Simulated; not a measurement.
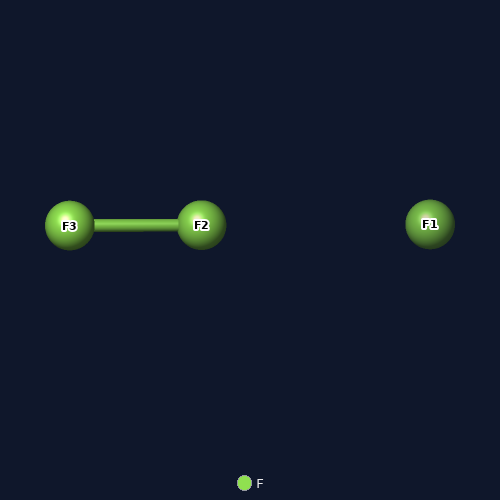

The system is F + F₂, spin multiplicity 2; the picture shows the reference structure. First axis: distance F1–F2. Second axis: distance F2–F3. Nothing is relaxed (the angle F1–F2–F3 is fixed at 180 degrees). The grid has 10 × 10 points; 43 points were computed and 35 follow by symmetry. At 22 points there is no value. All energies are given in kJ/mol relative to the lowest grid point. In part of the range the unrestricted reference is strongly spin-contaminated. Level of theory: UHF-MP2, frozen core/def2-TZVPD.

Its coordinates:

```json
{"atom": "F", "x (Å)": "-2.3330", "y (Å)": "0.0000", "z (Å)": "0.0000"}
{"atom": "F", "x (Å)": "0.0000", "y (Å)": "0.0000", "z (Å)": "0.0000"}
{"atom": "F", "x (Å)": "1.3440", "y (Å)": "0.0000", "z (Å)": "0.0000"}
```

Range: distance F1–F2 from 0.960 to 2.560 Å; distance F2–F3 from 0.960 to 2.560 Å.

Question: Predict the map.

Answer: The lowest grid point is at distance F1–F2 = 1.344 Å, distance F2–F3 = 2.333 Å. Some other grid points that lie below all their computed neighbours, which need not make them true minima: distance F1–F2 = 1.344 Å, distance F2–F3 = 1.904 Å (50 kJ/mol higher); distance F1–F2 = 1.904 Å, distance F2–F3 = 1.344 Å (50 kJ/mol higher). The energy also falls towards the edge at distance F1–F2 = 2.560 Å, distance F2–F3 = 2.560 Å (132 kJ/mol above the lowest), where a further well may lie outside the range. The highest grid point, distance F1–F2 = 0.960 Å, distance F2–F3 = 0.960 Å, lies 3400 kJ/mol above the lowest.

```csv
"distance F2–F3 ↓, distance F1–F2 →",0.960,1.052,1.186,1.344,1.518,1.705,1.904,2.114,2.333,2.560
2.560,930,–,92,–,129,–,140,–,134,132
2.333,933,438,96,0,132,147,143,139,136,134
2.114,944,–,106,–,137,–,146,–,139,–
1.904,972,476,132,50,149,157,151,146,143,140
1.705,1039,–,191,–,171,–,157,–,147,144
1.518,1182,677,318,220,205,171,149,137,132,129
1.344,1469,–,556,–,220,–,50,–,0,–
1.186,1979,1412,919,556,318,191,132,106,96,92
1.052,2707,–,1412,947,677,–,476,–,438,–
0.960,3400,2707,1979,1469,1182,1039,972,944,933,930
```

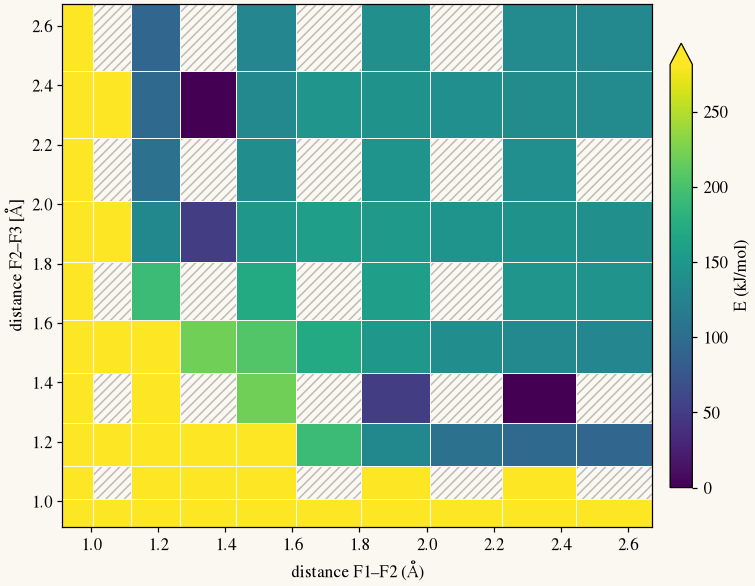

In the figure: one coloured cell a grid point, one colour for all values above the top of the scale, hatched blanks where no value was computed.

Each point was launched as `dft run input.yaml --threads 1 --pin off --max-ram 2560MiB --backend cpu --events-out ev --progress --plain --runs-dir out`. The whole map (43 points run) took 14 min on 1 thread of Intel(R) Xeon(R) Platinum 8488C (Sapphire Rapids) (shared host).
